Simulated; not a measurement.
## Electronic structure of C2H9NOSi in real space

The calculation's input:

```
crystal:
  periodic: [false, false, false]
  atoms:
    - {symbol: C, position_ang: [-0.796521, 1.843291, 0.050161]}
    - {symbol: O, position_ang: [0.291573, 1.234090, 0.689676]}
    - {symbol: C, position_ang: [0.014863, -0.071334, 1.144874]}
    - {symbol: N, position_ang: [-0.219191, -1.043354, 0.121789]}
    - {symbol: Si, position_ang: [1.000016, -1.507819, -1.009805]}
    - {symbol: H, position_ang: [-0.502716, 2.864375, -0.192246]}
    - {symbol: H, position_ang: [-1.068902, 1.328447, -0.879588]}
    - {symbol: H, position_ang: [-1.679281, 1.874635, 0.705737]}
    - {symbol: H, position_ang: [-0.851791, -0.049459, 1.820723]}
    - {symbol: H, position_ang: [0.901216, -0.351700, 1.718854]}
    - {symbol: H, position_ang: [-1.184409, -1.142463, -0.148397]}
    - {symbol: H, position_ang: [2.252088, -1.737700, -0.243841]}
    - {symbol: H, position_ang: [1.290271, -0.512023, -2.080473]}
    - {symbol: H, position_ang: [0.539887, -2.758087, -1.668663]}
basis:
  gaussian: {orbitals: def2-TZVPP}
hamiltonian: {xc: pbe0, dispersion: d4}
output: {orbitals: {seedname: orbitals}}
```

Command:

```sh
dft run in.yaml --threads 4 --pin off --events-out ev --progress --plain --max-ram 10444MiB
```

Geometry: PBE0-D4/def2-TZVP.

Computed with RKS PBE0-D4/def2-TZVPP.

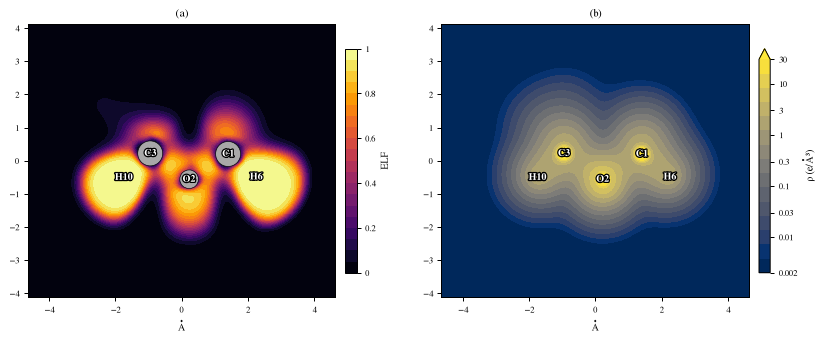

Figure 1. (a) electron localisation function; (b) electron density on the plane of atoms C1, O2 and C3. Grey discs cover the atomic cores in the ELF map.

Read the bonding off the picture.

Answer. The plane passes through C, O and H nuclei.
C–O (1.40 Å): ρ is about 2.1 e/Å³ halfway, with its minimum of 1.8 e/Å³ about 0.5 Å from C; the ELF peaks at about 0.90 between the atoms (a shared but strongly polarised pair).
C–H (1.09 Å): ρ at the midpoint is about 2.1 e/Å³; the ELF climbs to about 1 towards the hydrogen, as it does in any bond to H: an ordinary covalent bond to hydrogen.
The ELF also peaks beside O2, away from the bonds: lone-pair regions.

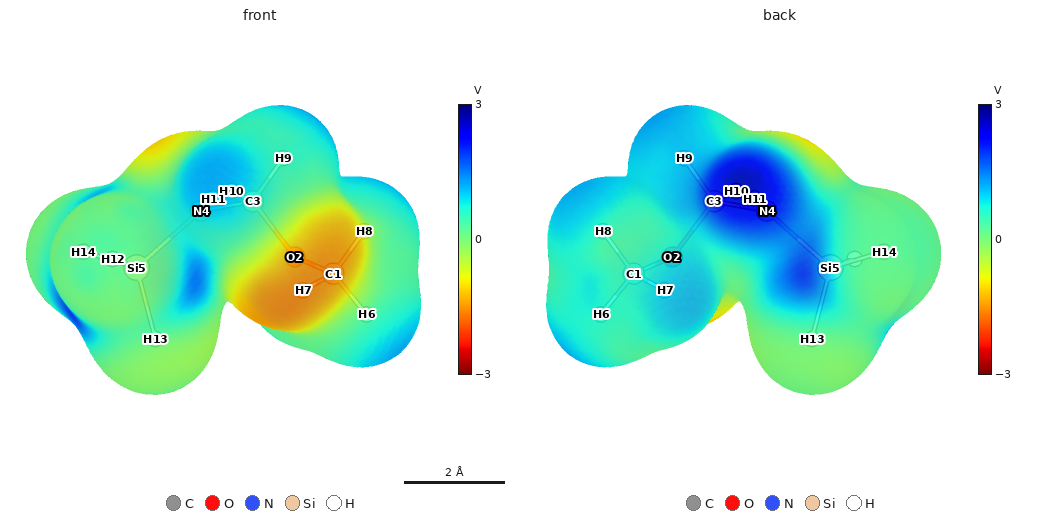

Figure 2. The molecular electrostatic potential painted on the density surface at 0.004 e/bohr³, seen from the front and from behind; the colour scale runs from red (negative) to blue (positive).

Which sites attract a positive test charge, and which a negative one?

Answer. A positive charge is drawn to the negative regions and a negative charge to the positive ones. The most negative region (about −1.6 V) lies over O2, the most positive (about +2.6 V) over H11. O2 is a likely acceptor of a hydrogen bond.

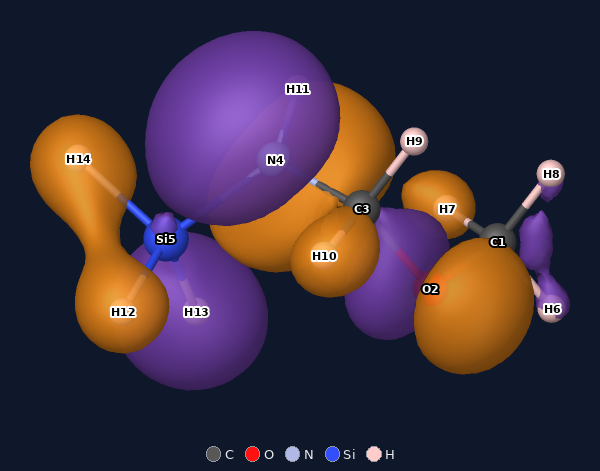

Figure 3. The HOMO at ±0.08 Å⁻³ᐟ² (orange and purple are the two phases), seen from one side.

Describe this orbital and give its energy.

Answer. It lies mainly on N4 (about 50 %), O2 (about 15 %), Si5 (about 10 %) and H13 (about 5 %). Its energy is −7.29 eV.

The PBE0-D4/def2-TZVPP single point behind this (14 atoms in its input) took 1.3 s of wall time on 4 threads of AMD EPYC 9R45. The host was shared, and the program was a development build.
